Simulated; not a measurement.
## Run report: BBr₃ (charge +1), geometry relaxation

System: BBr₃, charge +1, multiplicity 2.
Method: PBE0/def2-SVP, UKS.

The geometry comes from this level: PBE0-D4/def2-TZVP. Figures and captions count atoms from 1; the log counts them from 0 in places.

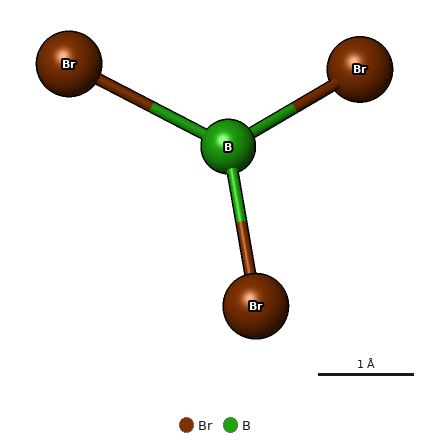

The starting structure (ball-and-stick view, seen at a tilt).

## Input file
```yaml
crystal:
  periodic: [false, false, false]
  atoms:
    - symbol: Br
      position_ang: [-1.541210, -0.941020, 0.579090]
    - symbol: B
      position_ang: [0.000010, 0.000000, -0.000000]
    - symbol: Br
      position_ang: [1.704030, -0.448850, 0.700740]
    - symbol: Br
      position_ang: [-0.162830, 1.389870, -1.279830]
basis:
  gaussian: {orbitals: def2-SVP}
total_charge: 1
magnetization: {spin_polarized: true, initial_magnetization: 1}
hamiltonian: {xc: {name: PBE0}}
relax: {}
```

Command:
```bash
dft run run.yaml --threads 1 --pin off --max-ram 3480MiB --events-out events.jsonl --progress --plain --runs-dir runs
```

## The program's output
```
The last accepted step is kept in runs//last_step.txt (removed where the run ends without a failure and the disk answers)
Functional definition: PBE0
  name "PBE0"
  parameter a = 0.25
  parameter kappa = 0.804
  parameter beta = 0.06672455060314922
  exchange = (1 - a)*pbe_x(kappa = kappa, mu = beta*pi^2/3) + a*exact_x
  correlation = pbe_c(beta = beta)
1148 factors; integrals over basis functions are off by at most 2.8e-4 eV
mean field evaluation 1: about -210755.6710 eV, gradient 1.3e1 eV
mean field evaluation 2: about -210754.7300 eV, gradient 1.8e1 eV
mean field evaluation 4: about -210756.6972 eV, gradient 6.4e-1 eV
mean field evaluation 8: about -210756.7184 eV, gradient 3.0e-2 eV
mean field evaluation 16: about -210756.7184 eV, gradient 6.7e-5 eV
mean field -210756.71842553 eV, -7745.1665461037 hartree, gradient 2.4e-5 eV, S^2 0.753464; 3 other end points of the search recorded, 0 dependent functions left out
the calculation of the forces begins
reference -210756.71844597 eV, -7745.1665468546 hartree; 55, 54 occupied and 55, 56 virtual orbitals, 1148 factors
relax step   1: F+E_penalty+E_count = -210756.71842553 eV  Δ(F+E_penalty+E_count) = +0.000e0 eV  max|allowed force component| = 3.689e-1 eV/Å  Δτ_max = 0.0000 Å  (53 SCF iters, accepted)
these checks for a lower state are left out or cut short: starts, cluster_reference, orbital_swaps, neighbouring_geometries, increment
1148 factors; integrals over basis functions are off by at most 2.9e-4 eV
mean field evaluation 32: about -210756.7286 eV, gradient 3.0e-5 eV
mean field -210756.72864890 eV, -7745.1669218057 hartree, gradient 1.2e-5 eV, S^2 0.753430; 0 other end points of the search recorded, 0 dependent functions left out
the calculation of the forces begins
reference -210756.72866928 eV, -7745.1669225546 hartree; 55, 54 occupied and 55, 56 virtual orbitals, 1148 factors
relax step   2: F+E_penalty+E_count = -210756.72864890 eV  Δ(F+E_penalty+E_count) = -1.022e-2 eV  max|allowed force component| = 8.692e-2 eV/Å  Δτ_max = 0.0134 Å  (37 SCF iters, accepted)
these checks for a lower state are left out or cut short: starts, cluster_reference, orbital_swaps, neighbouring_geometries, increment
1148 factors; integrals over basis functions are off by at most 2.9e-4 eV
mean field -210756.72922302 eV, -7745.1669429039 hartree, gradient 2.3e-5 eV, S^2 0.753420; 0 other end points of the search recorded, 0 dependent functions left out
the calculation of the forces begins
reference -210756.72924338 eV, -7745.1669436522 hartree; 55, 54 occupied and 55, 56 virtual orbitals, 1148 factors
relax step   3: F+E_penalty+E_count = -210756.72922302 eV  Δ(F+E_penalty+E_count) = -5.741e-4 eV  max|allowed force component| = 1.314e-3 eV/Å  Δτ_max = 0.0040 Å  (30 SCF iters, accepted)
1148 factors; integrals over basis functions are off by at most 2.9e-4 eV
mean field evaluation 64: about -210756.2249 eV, gradient 4.1e0 eV
```

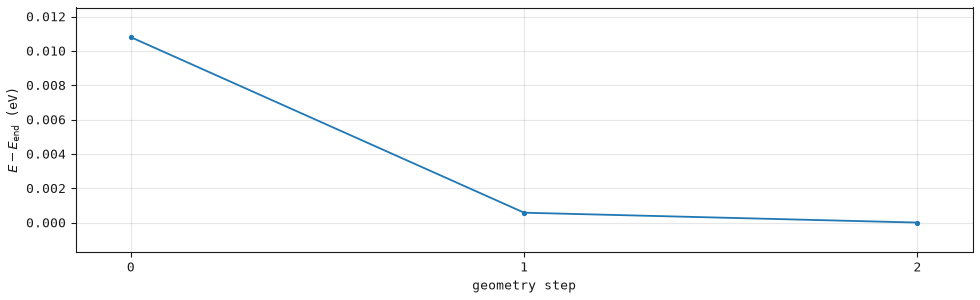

Progress of the relaxation, step by step (the first geometry is step 0 here and step 1 in the log).

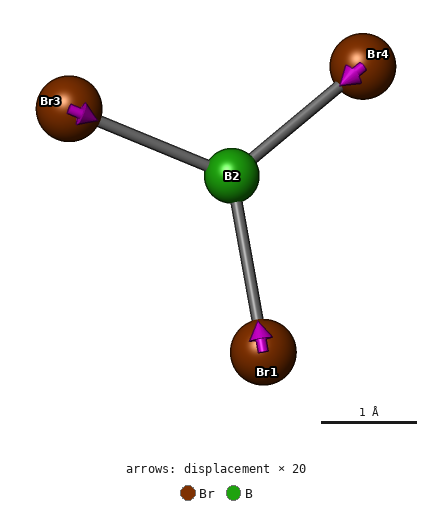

The starting structure with the displacements as pink arrows, magnified 20 times (ball-and-stick view, seen at a tilt). The two geometries are laid on each other by the best rigid fit. After 2 geometry steps the energy has fallen by 0.011 eV. The largest force component goes from 0.37 to 0.0013 eV/Å. The largest moves after the best rigid fit, 0.017 Å, are those of Br1, Br3 and Br4. B stays in place. Among the contacts that change: B2–Br3 1.896 → 1.879 Å. (Atoms are counted from 1 in the order of the input.)

```
mean field -210756.72922302 eV, -7745.1669429039 hartree, gradient 2.3e-5 eV, S^2 0.753420; 4 other end points of the search recorded, 0 dependent functions left out
the calculation of the forces begins
reference -210756.72924338 eV, -7745.1669436522 hartree; 55, 54 occupied and 55, 56 virtual orbitals, 1148 factors
Total energy: -210756.72924338 eV, -7745.1669436522 hartree
Atom 0 at    -1.527091    -0.932399     0.573784 Å, force    -0.001259    -0.000773     0.000477 eV/Å
Atom 1 at     0.000026     0.000011    -0.000008 Å, force     0.000088     0.000072    -0.000049 eV/Å
Atom 2 at     1.688432    -0.444763     0.694346 Å, force     0.001314    -0.000364     0.000556 eV/Å
Atom 3 at    -0.161368     1.377151    -1.268122 Å, force    -0.000142     0.001066    -0.000984 eV/Å
Dipole moment:    -0.000039    -0.000019     0.000010 e Å
```

## Trajectory as extended XYZ (Å, eV, eV/Å), 3 frames, from step=1 to step=3
```
4
Properties=species:S:1:pos:R:3:forces:R:3 step=1 energy=-210756.71843
Br   -1.5412   -0.9410    0.5791    0.3337   0.2037  -0.1254
B     0.0000    0.0000    0.0000    0.0000   0.0001  -0.0001
Br    1.7040   -0.4489    0.7007   -0.3689   0.0971  -0.1516
Br   -0.1628    1.3899   -1.2798    0.0352  -0.3009   0.2771
4
Properties=species:S:1:pos:R:3:forces:R:3 step=2 energy=-210756.72865
Br   -1.5304   -0.9344    0.5750    0.0785   0.0479  -0.0295
B     0.0000    0.0000    0.0000    0.0001   0.0001  -0.0001
Br    1.6920   -0.4457    0.6958   -0.0869   0.0229  -0.0357
Br   -0.1617    1.3801   -1.2708    0.0083  -0.0709   0.0653
4
Properties=species:S:1:pos:R:3:forces:R:3 step=3 energy=-210756.72922
Br   -1.5271   -0.9324    0.5738   -0.0013  -0.0008   0.0005
B     0.0000    0.0000    0.0000    0.0001   0.0001   0.0000
Br    1.6884   -0.4448    0.6943    0.0013  -0.0004   0.0006
Br   -0.1614    1.3772   -1.2681   -0.0001   0.0011  -0.0010
```

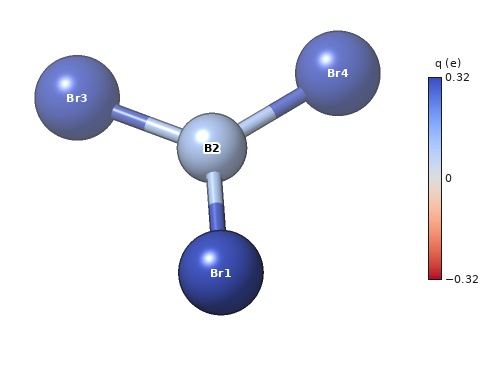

Mulliken charges, as the colour of each atom (ball-and-stick view, seen at a tilt; atoms are numbered from 1 in the order of the input). By element: Br +0.30 and B +0.10 e.

## Key numbers

```csv
quantity,value
outcome,converged
total energy,−7745.166944 hartree
basis functions,110
largest force,0.002 eV/Å
⟨S²⟩,0.753
SCF solution under orbital rotations,stable
hardware,"1 thread of AMD EPYC (Zen 5), 32 GiB of memory available, shared host"
wall time,20 s
peak memory,0.49 GiB
```
